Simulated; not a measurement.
**CAgFO: density, localisation and related maps**

The calculation's input:

```
crystal:
  periodic: [false, false, false]
  atoms:
    - {symbol: C, position_ang: [0.000000, 0.000000, -1.157556]}
    - {symbol: Ag, position_ang: [0.000000, 0.000000, 0.766227]}
    - {symbol: F, position_ang: [0.000000, 0.000000, 2.685452]}
    - {symbol: O, position_ang: [0.000000, 0.000000, -2.294124]}
basis:
  gaussian: {orbitals: def2-TZVPD}
hamiltonian: {xc: {name: PBE0}}
output: {forces: true, orbitals: {seedname: orbitals}}
```

Launched as:

```sh
dft run input.yaml --threads 1 --pin off --max-ram 2610MiB --events-out events.jsonl --progress --plain --runs-dir runs
```

Geometry: r2SCAN-D4/def2-SVP; core potentials replace the inner electrons of Ag.

Level of theory: isolated molecule in a Gaussian basis; Kohn-Sham density functional theory, functional PBE0.

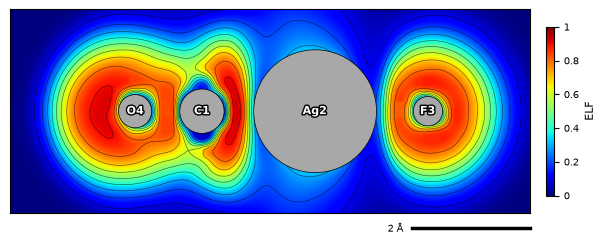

Figure 1. Electron localisation function on a plane that holds the molecular axis. Grey discs cover the atomic cores.

Read the bonding off the picture.

Answer. The section cuts through C, Ag, F and O sites.
C–O (1.14 Å): the ELF peaks at about 0.85 between the atoms: a short, multiple covalent bond.
Ag–F (1.92 Å): the ELF peaks at about 0.80 in the valence shell of F, 0.6 Å from its nucleus, and drops to about 0.20 between the two atoms.
C–Ag (1.92 Å): the ELF peaks at about 0.95 in the valence shell of C, 0.6 Å from its nucleus, and is about 0.20 at the midpoint.
The ELF also peaks beside O4, away from the bonds: lone-pair regions.

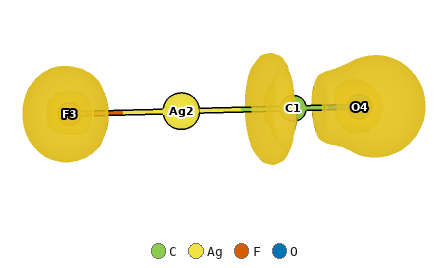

Figure 2. Isosurface of the ELF at 0.75 (yellow), seen from one side. Only the valence region is drawn (cores and ρ < 0.01 e/Å³ removed).

Describe the localisation domains.

Answer. At this value the surface marks out one lobe of the valence shell of C pointing towards Ag (polar bonds), one region on O in which the atom's valence shell and bonds are merged and one region wrapped around F (its valence shell).

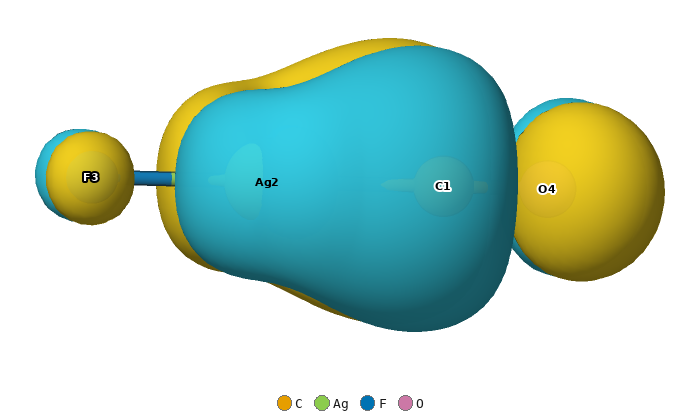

Figure 3. The LUMO at ±0.06 Å⁻³ᐟ² (yellow and cyan are the two phases), seen from one side.

What is the character of this orbital?

Answer. Its weight (Hirshfeld) is mainly on C1 (about 50 %), O4 (about 25 %) and Ag2 (about 25 %); π-antibonding (π*) across C1–O4. It is one of a degenerate set, so its orientation is arbitrary. Its energy is −2.58 eV.

The run behind this (4 atoms in its input) took 14 s (wall time) on one thread of AMD EPYC (Zen 3). The host was shared with other jobs. The program was a development build.
